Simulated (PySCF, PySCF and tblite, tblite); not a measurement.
# C₅H₆BrF: conformers and averaged spectra

Which conformers does C₅H₆BrF (`C=C[C@@H]1C[C@@]1(F)Br`) populate, and what do their averaged NMR parameters look like?

Programs: PySCF 2.14.0 with density-fitted response routines of our own, and tblite 0.8.0. All values are computed, except where a source is named. Atoms count from 0 throughout.

## (1) The starting structure

13 atoms, charge 0, multiplicity 1; geometry from: MMFF94s geometry.

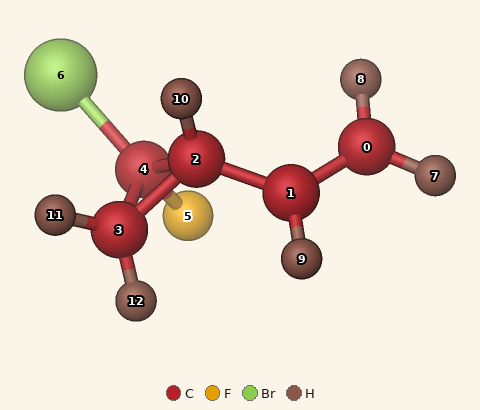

The starting geometry (carbon red, fluorine amber, bromine green, hydrogen brown), atoms numbered.

## (2) GFN2-xTB relaxation, conformer 1

The job: settings as JSON, then the geometry in Å.

```
{"job": {"xc": "GFN2-xTB", "basis": "xTB", "kind": "relax"}, "charge": 0, "multiplicity": 1}
C      1.995900     0.633300     0.859000
C      1.183900    -0.085300     0.057100
C     -0.163000    -0.528400     0.402700
C     -1.164600    -0.715700    -0.726100
C     -1.330200     0.427300     0.234900
F     -1.055900     1.679900    -0.311600
Br    -2.748700     0.373400     1.491900
H      2.991600     0.921600     0.543200
H      1.664400     0.969300     1.839700
H      1.575200    -0.395000    -0.898800
H     -0.222000    -1.236500     1.218000
H     -1.850500    -1.563700    -0.642200
H     -0.880400    -0.479600    -1.723400
```

Launch:

```sh
OMP_NUM_THREADS=1 python ens_run.py task.json out
```

This one command runs the whole study; its stages follow in the order run.

Standard output:

```text
step      E/eV     max force
  0    -612.56188    2.337
  1    -612.63393    1.680
  2    -612.66491    0.428
  3    -612.67543    0.306
  4    -612.68616    0.253
  5    -612.69240    0.219
  6    -612.69536    0.108
  7    -612.69668    0.086
  8    -612.69773    0.086
  9    -612.69864    0.085
 10    -612.69924    0.059
 11    -612.69964    0.056
 12    -612.70002    0.060
 13    -612.70045    0.058
 14    -612.70088    0.054
 15    -612.70131    0.056
 16    -612.70176    0.063
 17    -612.70221    0.059
 18    -612.70259    0.050
 19    -612.70289    0.050
 20    -612.70315    0.051
 21    -612.70344    0.051
 22    -612.70377    0.053
 23    -612.70416    0.067
 24    -612.70470    0.078
 25    -612.70541    0.109
 26    -612.70620    0.104
 27    -612.70690    0.098
 28    -612.70748    0.078
 29    -612.70803    0.075
 30    -612.70874    0.095
 31    -612.70942    0.070
 32    -612.70990    0.054
 33    -612.71022    0.054
 34    -612.71057    0.051
 35    -612.71107    0.060
 36    -612.71176    0.082
 37    -612.71265    0.099
 38    -612.71382    0.122
 39    -612.71536    0.137
 40    -612.71736    0.139
 41    -612.71984    0.215
 42    -612.71944    0.320
 43    -612.72573    0.221
 44    -612.72978    0.160
 45    -612.74007    0.358
 46    -612.74518    0.187
 47    -612.75052    0.216
 48    -612.75334    0.473
 49    -612.76259    0.220
 50    -612.76666    0.210
 51    -612.76912    0.473
 52    -612.77813    0.159
 53    -612.78054    0.126
 54    -612.78423    0.251
 55    -612.78557    0.219
 56    -612.78698    0.104
 57    -612.78885    0.083
 58    -612.78978    0.089
 59    -612.79046    0.096
 60    -612.79147    0.140
 61    -612.79239    0.134
 62    -612.79326    0.126
 63    -612.79401    0.091
 64    -612.79485    0.112
 65    -612.79574    0.137
 66    -612.79643    0.130
 67    -612.79692    0.092
 68    -612.79749    0.078
 69    -612.79788    0.040
 70    -612.79788    0.040
 71    -612.79796    0.028
 72    -612.79803    0.028
 73    -612.79808    0.021
 74    -612.79812    0.023
 75    -612.79818    0.021
 76    -612.79823    0.020
 77    -612.79829    0.021
 78    -612.79834    0.017
 79    -612.79838    0.016
 80    -612.79842    0.019
 81    -612.79846    0.017
 82    -612.79849    0.018
 83    -612.79852    0.014
 84    -612.79854    0.017
 85    -612.79857    0.016
 86    -612.79859    0.013
 87    -612.79860    0.011
 88    -612.79861    0.009
 89    -612.79862    0.010
 90    -612.79863    0.006
 91    -612.79863    0.004
```

Gain 0.237 eV; displacement 0.60 Å root mean square.

**GFN2-xTB relaxation, conformer 2**

The job: settings as JSON, then the geometry in Å.

```
{"job": {"xc": "GFN2-xTB", "basis": "xTB", "kind": "relax"}, "charge": 0, "multiplicity": 1}
C      1.677700    -1.076300     0.073900
C      0.419400    -1.105600     0.559800
C     -0.698500    -0.211200     0.307600
C     -0.836300     0.511300    -1.025000
C     -0.528200     1.286400     0.234500
F      0.760100     1.791600     0.304600
Br    -1.890100     2.408500     0.949600
H      2.411100    -1.810800     0.373400
H      1.996800    -0.306100    -0.616400
H      0.202500    -1.919400     1.273100
H     -1.639400    -0.567800     0.739500
H     -1.828100     0.580500    -1.450000
H     -0.051200     0.419400    -1.742400
```

Standard output:

```text
step      E/eV     max force
  0    -612.60964    2.260
  1    -612.68306    1.197
  2    -612.70825    0.445
  3    -612.72040    0.292
  4    -612.72945    0.229
  5    -612.73472    0.180
  6    -612.73698    0.096
  7    -612.73804    0.081
  8    -612.73907    0.076
  9    -612.73995    0.079
 10    -612.74054    0.062
 11    -612.74097    0.057
 12    -612.74142    0.052
 13    -612.74191    0.072
 14    -612.74239    0.074
 15    -612.74286    0.072
 16    -612.74332    0.078
 17    -612.74376    0.059
 18    -612.74408    0.038
 19    -612.74408    0.038
 20    -612.74421    0.035
 21    -612.74437    0.029
 22    -612.74442    0.026
 23    -612.74448    0.032
 24    -612.74459    0.022
 25    -612.74465    0.022
 26    -612.74473    0.022
 27    -612.74479    0.020
 28    -612.74484    0.015
 29    -612.74488    0.016
 30    -612.74490    0.016
 31    -612.74493    0.014
 32    -612.74495    0.014
 33    -612.74498    0.014
 34    -612.74499    0.010
 35    -612.74501    0.009
 36    -612.74502    0.011
 37    -612.74503    0.010
 38    -612.74504    0.007
 39    -612.74505    0.005
 40    -612.74505    0.005
 41    -612.74506    0.006
 42    -612.74506    0.007
 43    -612.74507    0.005
 44    -612.74507    0.003
```

The energy fell by 0.135 eV, and the atoms moved 0.05 Å (root mean square).

## (3) Shieldings, conformer 1: KT3/pcSseg-1 in acetone

The job: settings as JSON, then the geometry in Å.

```
{"job": {"xc": "KT3", "basis": "pcSseg-1", "solvent": "acetone", "kind": "nmr", "pop": true}, "charge": 0, "multiplicity": 1}
C      2.167521     0.296855     0.884837
C      1.112647     0.308090     0.088363
C     -0.194946    -0.255721     0.465008
C     -1.085273    -0.884961    -0.594064
C     -1.451762     0.423990     0.003146
F     -1.361293     1.533535    -0.761074
Br    -2.964063     0.564758     1.195702
H      3.108496     0.719523     0.581230
H      2.130459    -0.137625     1.870002
H      1.164593     0.753717    -0.895689
H     -0.229959    -0.694652     1.455136
H     -1.666679    -1.755278    -0.332465
H     -0.734129    -0.871745    -1.615838
```

Standard output:

```text
coarse grid: 53368 points
cycle   1  E = -2881.1968414847  dE = -2.967e-01  |g| = 8.163e-01  |ddm| = 3.414e+00
cycle   2  E = -2881.0316950724  dE =  1.651e-01  |g| = 1.175e+00  |ddm| = 1.492e+00
cycle   3  E = -2881.2845356695  dE = -2.528e-01  |g| = 2.240e-01  |ddm| = 1.113e+00
cycle   4  E = -2881.2913038709  dE = -6.768e-03  |g| = 1.117e-01  |ddm| = 2.659e-01
cycle   5  E = -2881.2944694115  dE = -3.166e-03  |g| = 2.528e-02  |ddm| = 1.274e-01
cycle   6  E = -2881.2946139127  dE = -1.445e-04  |g| = 8.808e-03  |ddm| = 3.106e-02
cycle   7  E = -2881.2946315591  dE = -1.765e-05  |g| = 3.531e-03  |ddm| = 1.001e-02
cycle   8  E = -2881.2946342081  dE = -2.649e-06  |g| = 4.448e-04  |ddm| = 3.338e-03
final grid: 112952 points
cycle   9  E = -2881.2946279558  dE = -3.391e-09  |g| = 6.215e-04  |ddm| = 2.241e-03
cycle  10  E = -2881.2946277251  dE =  2.306e-07  |g| = 1.155e-03  |ddm| = 1.482e-03
cycle  11  E = -2881.2946280341  dE = -3.090e-07  |g| = 1.670e-04  |ddm| = 1.011e-03
cycle  12  E = -2881.2946280414  dE = -7.311e-09  |g| = 3.110e-05  |ddm| = 1.752e-04
cycle  13  E = -2881.2946280416  dE = -1.996e-10  |g| = 7.950e-06  |ddm| = 3.652e-05
converged SCF energy = -2881.2946280416

GIAO shielding tensors (ppm)
atom      isotropic    diamagn.    paramagn.     s11        s22        s33       span
  0 C       71.146     252.645    -181.499    -31.174     84.953    159.660    190.834
  1 C       53.134     250.882    -197.747    -53.056     61.835    150.624    203.680
  2 C      145.256     249.573    -104.317    103.034    143.615    189.118     86.084
  3 C      156.531     251.852     -95.322    125.216    159.930    184.445     59.230
  4 C       76.817     243.099    -166.282     43.643     62.001    124.808     81.166
  5 F      319.318     474.087    -154.768    217.669    287.783    452.502    234.833
  6 Br    1920.074    3126.297   -1206.223   1043.288   1758.545   2958.389   1915.102
  7 H       26.239      28.737      -2.498     23.059     25.278     30.381      7.322
  8 H       26.112      30.949      -4.837     22.531     25.443     30.361      7.829
  9 H       26.042      31.432      -5.390     23.837     24.004     30.286      6.449
 10 H       29.316      32.130      -2.814     23.630     30.079     34.239     10.610
 11 H       29.880      29.983      -0.103     24.654     28.391     36.595     11.940
 12 H       30.007      30.348      -0.341     25.649     27.640     36.731     11.082
```

Run time: 16 s. Hardware: 1 thread of Arm Neoverse V2, shared host; peak memory 0.76 GiB.

This run: HOMO -6.15 eV, LUMO -1.47 eV; dipole 2.52 D.

## (4) Single-point energy, conformer 1: PBE0/def2-SVP in acetone

The job, as its differences from that of step 3:

```diff
@@ -1,2 +1,2 @@
-{"job": {"xc": "KT3", "basis": "pcSseg-1", "solvent": "acetone", "kind": "nmr", "pop": true}, "charge": 0, "multiplicity": 1}
+{"job": {"xc": "PBE0", "basis": "def2-SVP", "solvent": "acetone", "kind": "sp"}, "charge": 0, "multiplicity": 1}
 C      2.167521     0.296855     0.884837
```

Standard output:

```text
coarse grid: 53368 points
cycle   1  E = -2866.8597993977  dE = -6.621e-02  |g| = 5.727e-01  |ddm| = 4.008e+00
cycle   2  E = -2866.7968435257  dE =  6.296e-02  |g| = 8.185e-01  |ddm| = 1.351e+00
cycle   3  E = -2866.9279228339  dE = -1.311e-01  |g| = 7.125e-02  |ddm| = 8.427e-01
cycle   4  E = -2866.9289849384  dE = -1.062e-03  |g| = 2.830e-02  |ddm| = 1.076e-01
cycle   5  E = -2866.9291846893  dE = -1.998e-04  |g| = 7.914e-03  |ddm| = 4.056e-02
cycle   6  E = -2866.9291991529  dE = -1.446e-05  |g| = 2.671e-03  |ddm| = 1.030e-02
cycle   7  E = -2866.9292009307  dE = -1.778e-06  |g| = 5.088e-04  |ddm| = 2.809e-03
final grid: 112952 points
cycle   8  E = -2866.9291814060  dE =  6.133e-09  |g| = 6.118e-04  |ddm| = 1.969e-03
cycle   9  E = -2866.9291813360  dE =  6.999e-08  |g| = 8.048e-04  |ddm| = 1.245e-03
cycle  10  E = -2866.9291814856  dE = -1.496e-07  |g| = 9.525e-05  |ddm| = 7.243e-04
cycle  11  E = -2866.9291814876  dE = -1.975e-09  |g| = 9.505e-06  |ddm| = 9.858e-05
cycle  12  E = -2866.9291814876  dE = -1.683e-11  |g| = 2.721e-06  |ddm| = 1.392e-05
converged SCF energy = -2866.9291814876
```

Wall time 7.4 s (1 thread of Arm Neoverse V2, shared host); peak memory 0.65 GiB.

In short: HOMO -7.20 eV, LUMO -0.26 eV; dipole 2.53 D.

## (5) Shieldings, conformer 2: KT3/pcSseg-1 in acetone

The job: settings as JSON, then the geometry in Å.

```
{"job": {"xc": "KT3", "basis": "pcSseg-1", "solvent": "acetone", "kind": "nmr", "pop": false}, "charge": 0, "multiplicity": 1}
C      1.644031    -1.045287     0.073465
C      0.427642    -1.140888     0.584078
C     -0.707938    -0.240924     0.289758
C     -0.826331     0.492297    -1.035784
C     -0.510371     1.247280     0.201689
F      0.722492     1.770483     0.356109
Br    -1.824782     2.433403     0.977330
H      2.418117    -1.738819     0.350223
H      1.928784    -0.276214    -0.623939
H      0.199940    -1.924561     1.293379
H     -1.643022    -0.548266     0.742332
H     -1.805489     0.606446    -1.474973
H     -0.027460     0.365537    -1.751396
```

Standard output:

```text
coarse grid: 53368 points
cycle   1  E = -2881.1935779398  dE = -2.944e-01  |g| = 8.136e-01  |ddm| = 3.423e+00
cycle   2  E = -2881.0303244478  dE =  1.633e-01  |g| = 1.167e+00  |ddm| = 1.474e+00
cycle   3  E = -2881.2809827776  dE = -2.507e-01  |g| = 2.205e-01  |ddm| = 1.099e+00
cycle   4  E = -2881.2873962463  dE = -6.413e-03  |g| = 1.127e-01  |ddm| = 2.589e-01
cycle   5  E = -2881.2906025027  dE = -3.206e-03  |g| = 2.346e-02  |ddm| = 1.232e-01
cycle   6  E = -2881.2907210211  dE = -1.185e-04  |g| = 9.362e-03  |ddm| = 2.969e-02
cycle   7  E = -2881.2907406862  dE = -1.967e-05  |g| = 3.480e-03  |ddm| = 1.003e-02
cycle   8  E = -2881.2907433674  dE = -2.681e-06  |g| = 5.312e-04  |ddm| = 3.315e-03
final grid: 112952 points
cycle   9  E = -2881.2907762351  dE =  2.930e-08  |g| = 7.954e-04  |ddm| = 2.645e-03
cycle  10  E = -2881.2907758878  dE =  3.473e-07  |g| = 1.464e-03  |ddm| = 1.749e-03
cycle  11  E = -2881.2907763503  dE = -4.625e-07  |g| = 1.932e-04  |ddm| = 1.222e-03
cycle  12  E = -2881.2907763597  dE = -9.365e-09  |g| = 3.803e-05  |ddm| = 1.896e-04
cycle  13  E = -2881.2907763600  dE = -3.274e-10  |g| = 7.453e-06  |ddm| = 4.186e-05
converged SCF energy = -2881.2907763600

GIAO shielding tensors (ppm)
atom      isotropic    diamagn.    paramagn.     s11        s22        s33       span
  0 C       73.350     255.909    -182.559    -28.876     76.848    172.079    200.955
  1 C       55.943     249.740    -193.798    -48.290     58.117    158.000    206.290
  2 C      151.071     251.855    -100.784    107.689    155.493    190.031     82.342
  3 C      155.984     252.042     -96.059    127.331    154.839    185.781     58.450
  4 C       77.305     241.330    -164.025     44.540     66.222    121.154     76.613
  5 F      321.599     474.663    -153.063    238.547    282.770    443.480    204.933
  6 Br    1906.404    3126.365   -1219.961   1059.034   1695.003   2965.173   1906.139
  7 H       26.349      28.556      -2.207     24.042     25.362     29.643      5.602
  8 H       26.681      32.830      -6.150     23.052     25.070     31.920      8.868
  9 H       25.061      30.134      -5.073     22.686     25.150     27.347      4.662
 10 H       29.300      31.245      -1.945     22.663     29.721     35.516     12.853
 11 H       29.842      29.912      -0.070     24.355     28.353     36.817     12.462
 12 H       29.995      31.050      -1.055     25.661     28.239     36.085     10.424
```

Wall time 15 s (1 thread of Arm Neoverse V2, shared host); peak memory 0.76 GiB.

Key values: HOMO -6.14 eV, LUMO -1.50 eV; dipole 2.50 D.

## (6) Single-point energy, conformer 2: PBE0/def2-SVP in acetone

The job, as its differences from that of step 5:

```diff
@@ -1,2 +1,2 @@
-{"job": {"xc": "KT3", "basis": "pcSseg-1", "solvent": "acetone", "kind": "nmr", "pop": false}, "charge": 0, "multiplicity": 1}
+{"job": {"xc": "PBE0", "basis": "def2-SVP", "solvent": "acetone", "kind": "sp"}, "charge": 0, "multiplicity": 1}
 C      1.644031    -1.045287     0.073465
```

Standard output:

```text
coarse grid: 53368 points
cycle   1  E = -2866.8567092489  dE = -6.324e-02  |g| = 5.689e-01  |ddm| = 4.001e+00
cycle   2  E = -2866.7958808738  dE =  6.083e-02  |g| = 8.093e-01  |ddm| = 1.277e+00
cycle   3  E = -2866.9244417578  dE = -1.286e-01  |g| = 7.041e-02  |ddm| = 7.954e-01
cycle   4  E = -2866.9254664754  dE = -1.025e-03  |g| = 2.813e-02  |ddm| = 1.033e-01
cycle   5  E = -2866.9256658223  dE = -1.993e-04  |g| = 6.268e-03  |ddm| = 3.788e-02
cycle   6  E = -2866.9256743039  dE = -8.482e-06  |g| = 2.664e-03  |ddm| = 8.972e-03
final grid: 112952 points
cycle   7  E = -2866.9256854247  dE =  2.212e-06  |g| = 3.942e-03  |ddm| = 6.615e-03
cycle   8  E = -2866.9256794412  dE =  5.983e-06  |g| = 6.211e-03  |ddm| = 9.013e-03
cycle   9  E = -2866.9256894293  dE = -9.988e-06  |g| = 2.773e-04  |ddm| = 5.567e-03
cycle  10  E = -2866.9256894487  dE = -1.935e-08  |g| = 4.235e-05  |ddm| = 3.249e-04
cycle  11  E = -2866.9256894490  dE = -3.274e-10  |g| = 8.302e-06  |ddm| = 4.323e-05
converged SCF energy = -2866.9256894490
```

Run time: 7.2 s. Hardware: 1 thread of Arm Neoverse V2, shared host; peak memory 0.65 GiB.

Key values: HOMO -7.20 eV, LUMO -0.29 eV; dipole 2.53 D.

## (7) Couplings, conformer 1: B3LYP/6-31G*+pcJ-1

The job: settings as JSON, then the geometry in Å.

```
{"job": {"xc": "B3LYP", "basis": {"default": "6-31G*", "H": "pcJ-1", "F": "pcJ-1"}, "nuclei": ["H", "F", "P", "Si", "B"], "kind": "j"}, "charge": 0, "multiplicity": 1}
C      2.167521     0.296855     0.884837
C      1.112647     0.308090     0.088363
C     -0.194946    -0.255721     0.465008
C     -1.085273    -0.884961    -0.594064
C     -1.451762     0.423990     0.003146
F     -1.361293     1.533535    -0.761074
Br    -2.964063     0.564758     1.195702
H      3.108496     0.719523     0.581230
H      2.130459    -0.137625     1.870002
H      1.164593     0.753717    -0.895689
H     -0.229959    -0.694652     1.455136
H     -1.666679    -1.755278    -0.332465
H     -0.734129    -0.871745    -1.615838
```

Standard output:

```text
coarse grid: 53368 points
cycle   1  E = -2867.7233931866  dE = -4.077e-02  |g| = 6.164e-01  |ddm| = 3.349e+00
cycle   2  E = -2867.6428044154  dE =  8.059e-02  |g| = 9.184e-01  |ddm| = 1.079e+00
cycle   3  E = -2867.7984962486  dE = -1.557e-01  |g| = 1.079e-01  |ddm| = 6.880e-01
cycle   4  E = -2867.8009184976  dE = -2.422e-03  |g| = 4.007e-02  |ddm| = 1.419e-01
cycle   5  E = -2867.8012921620  dE = -3.737e-04  |g| = 1.517e-02  |ddm| = 5.616e-02
cycle   6  E = -2867.8013480953  dE = -5.593e-05  |g| = 4.505e-03  |ddm| = 1.679e-02
cycle   7  E = -2867.8013530570  dE = -4.962e-06  |g| = 9.879e-04  |ddm| = 4.826e-03
final grid: 112952 points
cycle   8  E = -2867.8013228956  dE =  9.956e-08  |g| = 1.260e-03  |ddm| = 2.777e-03
cycle   9  E = -2867.8013225390  dE =  3.566e-07  |g| = 1.753e-03  |ddm| = 2.919e-03
cycle  10  E = -2867.8013232296  dE = -6.906e-07  |g| = 2.484e-04  |ddm| = 1.619e-03
cycle  11  E = -2867.8013232444  dE = -1.485e-08  |g| = 2.846e-05  |ddm| = 2.433e-04
cycle  12  E = -2867.8013232446  dE = -1.874e-10  |g| = 7.007e-06  |ddm| = 3.563e-05
converged SCF energy = -2867.8013232446

Indirect spin-spin couplings (Hz)
  i      j    bonds     total        FC       PSO       DSO        SD
  5 F    7 H    5     -0.160     0.114     0.324    -0.490    -0.109
  5 F    8 H    5      0.152     0.272     0.521    -0.724     0.082
  5 F    9 H    4      3.680     2.402     0.111     1.422    -0.256
  5 F   10 H    3      0.175     0.625     1.027    -1.621     0.144
  5 F   11 H    3      5.824     6.248     1.058    -1.664     0.182
  5 F   12 H    3     17.900    16.567     1.927     0.420    -1.015
  7 H    8 H    2     -0.354     0.326     2.851    -3.531         -
  7 H    9 H    3     11.636    12.077     0.077    -0.518         -
  7 H   10 H    4     -0.718    -0.200     0.957    -1.474         -
  7 H   11 H    5     -0.359    -0.023     0.798    -1.134         -
  8 H    9 H    3     16.532    18.063     1.623    -3.154         -
  8 H   10 H    4      0.176    -0.499    -1.173     1.848         -
  8 H   11 H    5     -0.283    -0.142     0.454    -0.595         -
  8 H   12 H    5     -0.212     0.084     0.666    -0.962         -
  9 H   10 H    3      9.412    10.205     1.774    -2.567         -
  9 H   11 H    4     -0.611    -0.297     1.103    -1.417         -
  9 H   12 H    4      0.226    -0.424    -0.986     1.636         -
 10 H   11 H    3     12.671    12.174     0.132     0.365         -
 10 H   12 H    3      7.962     8.503     1.818    -2.358         -
 11 H   12 H    2     -9.823    -9.532     2.166    -2.457         -
```

Run time: 28 s. Hardware: 1 thread of Arm Neoverse V2, shared host; peak memory 0.99 GiB.

Key values: HOMO -6.93 eV, LUMO -0.63 eV; dipole 2.25 D.

[end of part 1 of 2]
